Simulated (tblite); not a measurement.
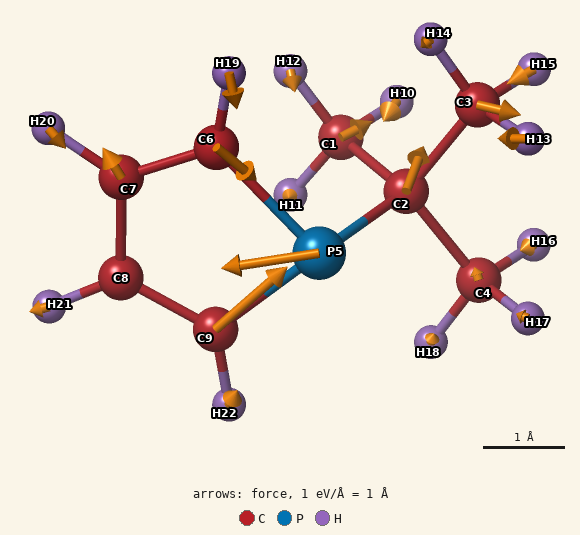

Starting geometry of C₈H₁₃P with the computed forces as orange arrows. Style: ball-and-stick. Shown at a tilt.

Level of theory: tblite 0.8.0, GFN2-xTB geometry optimisation, gas phase. 

### Is this structure relaxed? If not, where do the atoms go?

It isn't relaxed: the largest force vector, on P atoms, is 1.24 eV/Å. The final displacements follow the starting forces only in part (cosine between the two patterns 0.39). The energy falls by 4.08 kcal/mol in 43 geometry steps. The largest moves after the best rigid fit, 0.13 Å, are those of H20 and H21. Largest moves by element: H 0.13 Å, C 0.10 Å, P 0.09 Å. Some distances before and after: P5–C9 1.875 → 1.797 Å, P5–C6 1.857 → 1.797 Å, C1–C2 1.545 → 1.524 Å, C1–H10 1.106 → 1.090 Å. Among the angles between lasting bonds that change: H13–C3–H15 105.8° → 108.4°, P5–C9–H22 125.6° → 123.5°.

Cost: the GFN2-xTB geometry optimisation behind this (22 atoms in its input) took 0.29 s on one thread of Intel Xeon 6975P-C, with a peak memory of 0.18 GiB. The host was shared, so the time is rough.
